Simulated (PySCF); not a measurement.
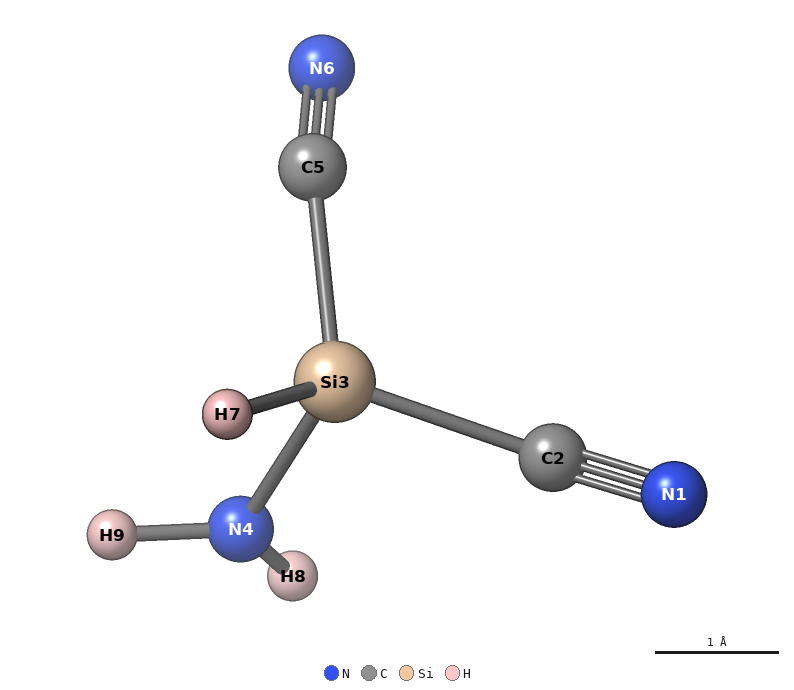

Orthographic view. Distant atoms are faded towards the background colour. Geometry: a frame of a GFN2-xTB molecular-dynamics simulation, not a minimum.

Write a MOL file (V2000) with the atoms in numerical order, bonds sorted by atom number with the orders drawn, and coordinates in the frame of the picture: x right, y up, z towards the viewer, origin at the mean position.

```
C2H3N3Si
                    3D

  9  8  0  0  0  0  0  0  0  0999 V2000
    2.7300   -0.7500    0.9800 N   0  0  0  0  0  0  0  0  0  0  0  0
    1.7400   -0.4500    0.5100 C   0  0  0  0  0  0  0  0  0  0  0  0
   -0.0500    0.1700    0.4800 Si  0  0  0  0  0  4  0  0  0  0  0  0
   -0.8200   -1.0400   -0.7000 N   0  0  0  0  0  0  0  0  0  0  0  0
   -0.2300    1.9300    0.0100 C   0  0  0  0  0  0  0  0  0  0  0  0
   -0.1600    2.7400   -0.7900 N   0  0  0  0  0  0  0  0  0  0  0  0
   -0.9300   -0.1000    1.6300 H   0  0  0  0  0  0  0  0  0  0  0  0
   -0.4000   -1.4200   -1.5700 H   0  0  0  0  0  0  0  0  0  0  0  0
   -1.8800   -1.0800   -0.5600 H   0  0  0  0  0  0  0  0  0  0  0  0
  1  2  3  0
  2  3  1  0
  3  4  1  0
  3  5  1  0
  3  7  1  0
  4  8  1  0
  4  9  1  0
  5  6  3  0
M  END
```

Timing: the PBE0/pcSseg-1 NMR shielding run behind this (9 atoms in its input) took 20 s of wall time on one thread (processor not recorded).
